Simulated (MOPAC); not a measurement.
Run report: SiHClOF$_{2}$, energy and gradient calculation

System: SiHClOF$_{2}$, SMILES O[Si](F)(F)Cl.
Method: PM3, closed shell (MOPAC 23.2.5).

The geometry comes from this level: GFN2-xTB.

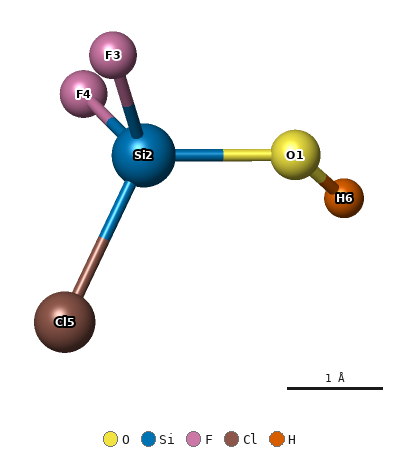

The input geometry (ball-and-stick view, seen at a tilt; atoms are numbered from 1 in the order of the input).

The input (job.mop)
```
DISP BONDS GRADIENTS 1SCF PM3 AUX(PRECISION=6) T=10M THREADS=1
ClF2HOSi gradient

O     -0.792380 +1     0.104140 +1     0.999190 +1
Si     0.305440 +1    -0.081210 +1    -0.147920 +1
F      1.558460 +1    -0.688940 +1     0.604440 +1
F     -0.138390 +1    -1.240330 +1    -1.149290 +1
Cl     0.767090 +1     1.547870 +1    -1.164700 +1
H     -1.700220 +1     0.358480 +1     0.858280 +1
```

Run as:
```bash
mopac job.mop
```

The program's output
```
MOPAC v23.2.5
PM3 CALCULATION RESULTS

 *  PM3        - The PM3 Hamiltonian to be used
 *  1SCF       - DO 1 SCF AND THEN STOP
 *  THREADS=1  - MULTI-THREADING NOT USED
 *  AUX        - OUTPUT AUXILIARY INFORMATION
 *  GRADIENTS  - ALL GRADIENTS TO BE PRINTED
 *  DISP       - PRINT DISPERSION AND HYDROGEN BOND ENERGIES
 *  BONDS      - FINAL BOND-ORDER MATRIX TO BE PRINTED
DISP BONDS GRADIENTS 1SCF PM3 AUX(PRECISION=6) T=10M THREADS=1
 ClF2HOSi gradient

   ATOM   CHEMICAL          X               Y               Z
  NUMBER   SYMBOL      (ANGSTROMS)     (ANGSTROMS)     (ANGSTROMS)

     1       O         -0.79238000  *   0.10414000  *   0.99919000  *
     2      Si          0.30544000  *  -0.08121000  *  -0.14792000  *
     3       F          1.55846000  *  -0.68894000  *   0.60444000  *
     4       F         -0.13839000  *  -1.24033000  *  -1.14929000  *
     5      Cl          0.76709000  *   1.54787000  *  -1.16470000  *
     6       H         -1.70022000  *   0.35848000  *   0.85828000  *

          CARTESIAN COORDINATES

    NO.       ATOM           X           Y           Z

     1         O         -0.7924      0.1041      0.9992
     2        Si          0.3054     -0.0812     -0.1479
     3         F          1.5585     -0.6889      0.6044
     4         F         -0.1384     -1.2403     -1.1493
     5        Cl          0.7671      1.5479     -1.1647
     6         H         -1.7002      0.3585      0.8583

           Empirical Formula: H O Si F2 Cl  =     6 atoms

      MOLECULAR POINT GROUP   :   C1

      RHF CALCULATION, NO. OF DOUBLY OCCUPIED LEVELS = 16

 -------------------------------------------------------------------------------
 DISP BONDS GRADIENTS 1SCF PM3 AUX(PRECISION=6) T=10M THREADS=1
 ClF2HOSi gradient

     1SCF WAS SPECIFIED, SO BFGS WAS NOT USED
     SCF FIELD WAS ACHIEVED

                              PM3 CALCULATION

          FINAL HEAT OF FORMATION =       -310.40940 KCAL/MOL =   -1298.75291 KJ/MOL

          TOTAL ENERGY            =     -36581.67086 KCAL/MOL = ELECTRONIC ENERGY + CORE-CORE REPULSION
          ENERGY OF ATOMS         =      36271.26147 KCAL/MOL
                              SUM =       -310.40940 KCAL/MOL
          DISPERSION ENERGY       =          0.00000 KCAL/MOL
                              SUM =       -310.40940 KCAL/MOL = FINAL HEAT OF FORMATION

          TOTAL ENERGY            =      -1586.33139 EV
          ELECTRONIC ENERGY       =      -3695.03966 EV
          CORE-CORE REPULSION     =       2108.70827 EV
          COSMO AREA              =        111.05 SQUARE ANGSTROMS
          COSMO VOLUME            =         98.21 CUBIC ANGSTROMS

          GRADIENT NORM           =         93.47558          =       38.16125 PER ATOM
          IONIZATION POTENTIAL    =         10.961514 EV
          HOMO LUMO ENERGIES (EV) =        -10.962  0.020
          NO. OF FILLED LEVELS    =         16
          MOLECULAR WEIGHT        =        118.5426         POINT GROUP:  C1

          MOLECULAR DIMENSIONS (Angstroms)

            Atom       Atom       Distance
            H     6    F     3     3.43228
           Cl     5    F     4     2.93157
            O     1   Cl     5     2.07152

          SCF CALCULATIONS        =          1

          WALL-CLOCK TIME         =      0.008 SECONDS
          COMPUTATION TIME        =      0.009 SECONDS

          LARGEST ATOMIC GRADIENTS

          Atom     Label                     Cartesian Gradients           Cartesian Coordinates       |Gradient|
                                           X          Y          Z        X          Y          Z

             1       O                  52.813    -13.842    -36.986   -0.79238    0.10414    0.99919     65.945
             2      Si                 -33.656     42.680     27.732    0.30544   -0.08121   -0.14792     61.020
             5      Cl                  -4.446    -14.671      9.310    0.76709    1.54787   -1.16470     17.935
             6       H                 -13.152      3.021     -1.737   -1.70022    0.35848    0.85828     13.606
             4       F                  -0.347    -10.068     -0.505   -0.13839   -1.24033   -1.14929     10.086
             3       F                  -1.212     -7.120      2.186    1.55846   -0.68894    0.60444      7.546

       FINAL  POINT  AND  DERIVATIVES

   PARAMETER     ATOM    TYPE            VALUE        GRADIENT
      1          1  O    CARTESIAN X    -0.792380     52.812841  KCAL/ANGSTROM
      2          1  O    CARTESIAN Y     0.104140    -13.842485  KCAL/ANGSTROM
      3          1  O    CARTESIAN Z     0.999190    -36.986396  KCAL/ANGSTROM
      4          2 Si    CARTESIAN X     0.305440    -33.656015  KCAL/ANGSTROM
      5          2 Si    CARTESIAN Y    -0.081210     42.680344  KCAL/ANGSTROM
      6          2 Si    CARTESIAN Z    -0.147920     27.731868  KCAL/ANGSTROM
      7          3  F    CARTESIAN X     1.558460     -1.212397  KCAL/ANGSTROM
      8          3  F    CARTESIAN Y    -0.688940     -7.120362  KCAL/ANGSTROM
      9          3  F    CARTESIAN Z     0.604440      2.185908  KCAL/ANGSTROM
     10          4  F    CARTESIAN X    -0.138390     -0.346825  KCAL/ANGSTROM
     11          4  F    CARTESIAN Y    -1.240330    -10.067857  KCAL/ANGSTROM
     12          4  F    CARTESIAN Z    -1.149290     -0.504527  KCAL/ANGSTROM
     13          5 Cl    CARTESIAN X     0.767090     -4.445647  KCAL/ANGSTROM
     14          5 Cl    CARTESIAN Y     1.547870    -14.671017  KCAL/ANGSTROM
     15          5 Cl    CARTESIAN Z    -1.164700      9.310112  KCAL/ANGSTROM
     16          6  H    CARTESIAN X    -1.700220    -13.151957  KCAL/ANGSTROM
     17          6  H    CARTESIAN Y     0.358480      3.021377  KCAL/ANGSTROM
     18          6  H    CARTESIAN Z     0.858280     -1.736966  KCAL/ANGSTROM

   ATOM   CHEMICAL          X               Y               Z
  NUMBER   SYMBOL      (ANGSTROMS)     (ANGSTROMS)     (ANGSTROMS)

     1       O         -0.79238000  *   0.10414000  *   0.99919000  *
     2      Si          0.30544000  *  -0.08121000  *  -0.14792000  *
     3       F          1.55846000  *  -0.68894000  *   0.60444000  *
     4       F         -0.13839000  *  -1.24033000  *  -1.14929000  *
     5      Cl          0.76709000  *   1.54787000  *  -1.16470000  *
     6       H         -1.70022000  *   0.35848000  *   0.85828000  *

                             CARTESIAN COORDINATES

   1    O       -0.792380000     0.104140000     0.999190000
   2   Si        0.305440000    -0.081210000    -0.147920000
   3    F        1.558460000    -0.688940000     0.604440000
   4    F       -0.138390000    -1.240330000    -1.149290000
   5   Cl        0.767090000     1.547870000    -1.164700000
   6    H       -1.700220000     0.358480000     0.858280000

           Empirical Formula: H O Si F2 Cl  =     6 atoms

      MOLECULAR POINT GROUP   :   C1

                  EIGENVALUES
 -55.54872 -36.75061 -22.46757 -21.39594 -17.84886 -16.91138 -16.31781 -16.09955
 -15.48910 -15.35073 -15.09669 -13.67876 -12.66515 -11.59150 -11.01376 -10.96151
   0.02039   1.54286   1.71001   2.00655   4.99790

              NET ATOMIC CHARGES AND DIPOLE CONTRIBUTIONS

  ATOM NO.   TYPE          CHARGE      No. of ELECS.   s-Pop       p-Pop
    1          O          -0.540898        6.5409     1.73383     4.80707
    2         Si           1.257340        2.7427     0.82586     1.91680
    3          F          -0.279498        7.2795     1.60803     5.67147
    4          F          -0.306332        7.3063     1.62705     5.67928
    5         Cl          -0.361182        7.3612     1.96600     5.39518
    6          H           0.230570        0.7694     0.76943
 DIPOLE           X         Y         Z       TOTAL
 POINT-CHG.    -1.199    -0.299     0.361     1.288
 HYBRID        -0.715     0.209     0.042     0.746
 SUM           -1.914    -0.091     0.403     1.958

          ATOMIC ORBITAL ELECTRON POPULATIONS

     Atom    s        px        py        pz
    1  O   1.73383   1.27952   1.87150   1.65605
    2 Si   0.82586   0.65169   0.65171   0.61339
    3  F   1.60803   1.84081   1.91984   1.91081
    4  F   1.62705   1.94034   1.85019   1.88875
    5 Cl   1.96600   1.93406   1.63098   1.83014
    6  H   0.76943

          BONDING CONTRIBUTION OF EACH M.O.

  0.1853  1.0123  1.6296  1.5179  1.3406  0.4703  0.1993  0.1340  0.4355  0.2448
  0.2512  0.6767  0.4398  0.7439  0.1127  0.1524 -2.0942 -1.7775 -1.8662 -1.9297
 -1.8787

            (VALENCIES)   BOND ORDERS

     1  O     (1.978)     6  H 0.924     2 Si 0.916     5 Cl 0.056     4  F 0.052     3  F 0.030

     2 Si     (3.573)     3  F 0.929     1  O 0.916     4  F 0.892     5 Cl 0.828

     3  F     (1.054)     2 Si 0.929     4  F 0.043     5 Cl 0.040     1  O 0.030     6  H 0.012

     4  F     (1.029)     2 Si 0.892     1  O 0.052     3  F 0.043     5 Cl 0.041

     5 Cl     (0.966)     2 Si 0.828     1  O 0.056     4  F 0.041     3  F 0.040

     6  H     (0.947)     1  O 0.924     3  F 0.012

 *                    *
 * JOB ENDED NORMALLY *
 *                    *

 TOTAL JOB TIME:             0.02 SECONDS

 == MOPAC DONE ==
```

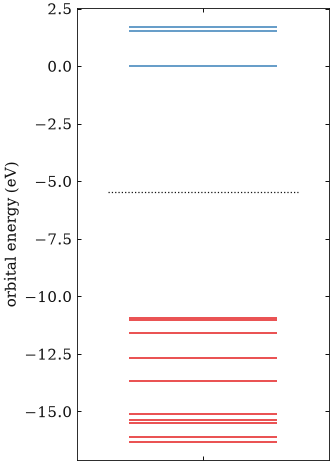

Orbital energies near the frontier; the dotted line parts filled from empty levels, and levels within 0.02 eV of each other stand side by side. Highest filled −10.96 eV, lowest empty 0.02 eV, 10.98 eV apart.

Summary

- outcome: converged
- total energy: −58.296603 hartree
- dispersion energy: 0.000000 hartree
- heat of formation: −310.41 kcal/mol
- basis functions: 21
- largest force: 2.860 eV/Å
- HOMO: −10.96 eV
- LUMO: 0.02 eV
- dipole moment: 1.96 D
- hardware: 1 thread of Intel Xeon @ 2.50GHz (Skylake/Cascade Lake), 64 GiB of memory available, shared host
- peak memory: 0.071 GiB

Remarks

MOPAC's energies along a path are heats of formation.
